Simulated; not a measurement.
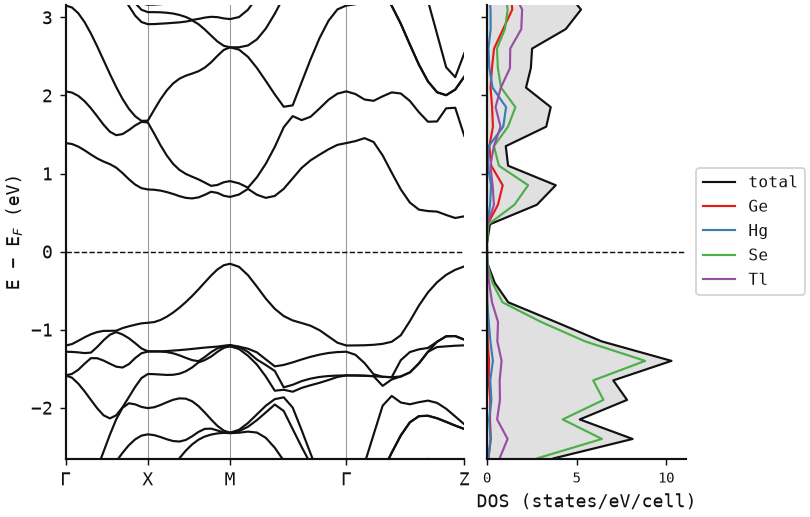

Band structure and density of states. Energies are counted from the Fermi level. The partial curves are projected on Löwdin-orthogonalised atomic shells.

System: Tl₂HgGeSe₄, space group I-42m (No. 121), 8 atoms in the cell.

Computed with an electronic-structure code: DFT with r2SCAN, PAW plane waves, no spin polarisation, 7×7×6 k mesh, 500 eV cutoff, Fermi-Dirac smearing of 0.1 eV.

> What does the band structure say about the gap?

The bands leave a gap. The gap along this path is 0.59 eV, from the valence-band top at M to the conduction-band bottom between Γ and Z; the smallest direct gap, at Z, is only slightly larger at 0.64 eV. Points of the k mesh off the path narrow it to 0.43 eV.

> How many bands meet at the valence-band top?

The top valence level at M is a single band, not degenerate (spin aside).

The structure was built from a prototype or by substitution, so it need not be a known phase. The atoms aren't at rest in this cell (largest force 1.1 eV/Å), so the relaxed material can differ. Spin-orbit coupling is left out, which matters for Tl and Hg.

Cost: the run behind this (8 atoms in its input) needed 11 min (wall time) on one thread (processor not recorded). The program was a development build.
